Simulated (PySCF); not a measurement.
**Geometry relaxation, with input and output: HF**

- system: HF
- method: RKS PBE0-D4/def2-TZVP, density fitting (PySCF 2.14.0)

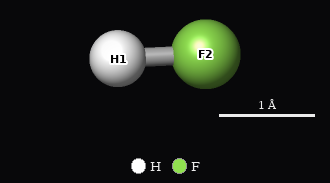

Figure 1. The starting structure (ball-and-stick view, seen at a tilt; atoms are numbered from 1 in the order of the input). Bond lengths as drawn: F–H 0.94 Å.

## Input
```python
import json, numpy as np
from pyscf import gto, scf, dft, mp, cc
EV, BOHR = 27.211386245988, 0.529177210903
mol = gto.M(atom="""
H -0.600480 -0.564815 1.337326
F -1.164496 -0.802514 2.045331
""", basis="def2-tzvp", charge=0, spin=0, max_memory=8670, verbose=0)
def mean_field(mol, dm=None):
    mf = dft.RKS(mol, xc="pbe0").density_fit()
    mf.conv_tol = 1e-9; mf.grids.level = 4
    mf.kernel(dm0=dm)
    if not mf.converged: mf = mf.newton().run(mf.mo_coeff, mf.mo_occ)
    assert mf.converged
    return mf
def d4(mol):
    from pyscf.dispersion.dftd4 import DFTD4Dispersion
    real = gto.M(atom=[(mol.atom_pure_symbol(i), mol.atom_coord(i)) for i in range(2)], unit='B', charge=mol.charge, spin=None, basis='def2-svp', verbose=0)
    r = DFTD4Dispersion(real, xc="pbe0", atm=True).get_dispersion(grad=True); return r["energy"], r["gradient"]
def energy_and_gradient(mol, dm=None):
    mf = mean_field(mol, dm); e, g = d4(mol)
    return mf, (mf.e_tot + e) * EV, (mf.nuc_grad_method().kernel()[:2] + g) * EV / BOHR
out = {}
# rational-function steps on a BFGS-updated Hessian; the first Hessian (eV/A^2) comes from GFN2-xTB
H = np.load("h0.npy"); x = mol.atom_coords(unit="A").ravel(); dm = old = None; trust = 0.2; steps = []
for it in range(90):
    mol.set_geom_(x.reshape(-1, 3), unit="A"); mf, e, g = energy_and_gradient(mol, dm); g = g.ravel(); dm = mf.make_rdm1()
    print(f"relax step {it + 1}: E = {e:.6f} eV, largest force component {abs(g).max():.4f} eV/A", flush=True); steps.append([e, x.reshape(-1, 3).tolist(), (-g).reshape(-1, 3).tolist()])
    if abs(g).max() < 0.008: out['converged'] = True; break
    if old is not None:
        s, z = x - old[0], g - old[1]
        if s @ z > 1e-8: H = H + np.outer(z, z) / (s @ z) - np.outer(H @ s, H @ s) / (s @ H @ s)
        trust = max(0.03, trust / 2) if e > old[2] + 1e-4 else min(0.35, trust * 1.3)
    w, V = np.linalg.eigh(H); w = np.maximum(abs(w), 0.08); f = V.T @ g; M = np.diag(np.append(w, 0.0)); M[-1, :-1] = M[:-1, -1] = f
    dx = V @ (-f / (w - np.linalg.eigvalsh(M)[0])); big = np.linalg.norm(dx.reshape(-1, 3), axis=1).max(); dx *= min(1, trust / big)
    old = (x, g, e); x = x + dx
out.update(energy=e, forces=steps[-1][2], positions=steps[-1][1], steps=steps)
out['s2'] = mf.spin_square()[0]; out['nelec'] = mol.nelec
print(f"Total energy {out['energy']:.6f} eV, <S^2> {out['s2']:.4f}")
json.dump(out, open("out.json", "w"), default=float)
```

Run on 4 threads of Arm Neoverse V2, 23 GiB of memory available, shared host.

Command:
```bash
OMP_NUM_THREADS=4 python run.py
```

## The program's output
```
relax step 1: E = -2731.796517 eV, largest force component 0.6877 eV/A
relax step 2: E = -2731.803590 eV, largest force component 0.1387 eV/A
relax step 3: E = -2731.803862 eV, largest force component 0.0081 eV/A
relax step 4: E = -2731.803862 eV, largest force component 0.0001 eV/A
```

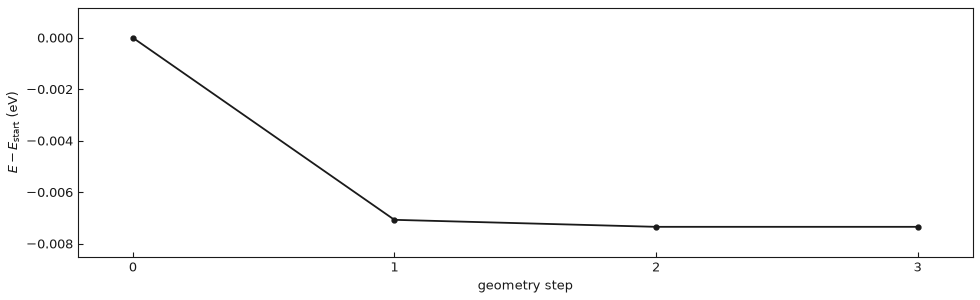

Figure 2. Progress of the relaxation, step by step (the first geometry is step 0 here and step 1 in the log). After 3 geometry steps the energy has fallen by 0.007 eV. Largest force component: 0.69 eV/Å at the start, 0.00014 eV/Å at the end. The largest moves after the best rigid fit, 0.008 Å, are those of H1 and F2. Largest moves by element: F 0.008 Å, H 0.008 Å. Distances before and after: H1–F2 0.936 → 0.920 Å. (Atoms are counted from 1 in the order of the input.)

```
Total energy -2731.803862 eV, <S^2> 0.0000
```

## Trajectory as extended XYZ (Å, eV, eV/Å), 4 frames, from step=1 to step=4
```
2
Properties=species:S:1:pos:R:3:forces:R:3 step=1 energy=-2731.79652
H    -0.6005   -0.5648    1.3373   -0.5479  -0.2309   0.6877
F    -1.1645   -0.8025    2.0453    0.5478   0.2308  -0.6877
2
Properties=species:S:1:pos:R:3:forces:R:3 step=2 energy=-2731.80359
H    -0.6064   -0.5678    1.3448    0.1105   0.0466  -0.1387
F    -1.1590   -0.8010    2.0385   -0.1105  -0.0467   0.1387
2
Properties=species:S:1:pos:R:3:forces:R:3 step=3 energy=-2731.80386
H    -0.6055   -0.5678    1.3437   -0.0064  -0.0027   0.0081
F    -1.1599   -0.8023    2.0398    0.0064   0.0026  -0.0080
2
Properties=species:S:1:pos:R:3:forces:R:3 step=4 energy=-2731.80386
H    -0.6057   -0.5685    1.3440   -0.0001   0.0000   0.0001
F    -1.1599   -0.8032    2.0399    0.0001  -0.0001  -0.0001
```

## Key numbers

```csv
quantity,value
outcome,converged
total energy,−2731.8039 eV
largest force (length of the vector) at the end,under 0.001 eV/Å
wall time,1.7 s (CPU time 3.6 s)
peak memory,0.31 GiB
```
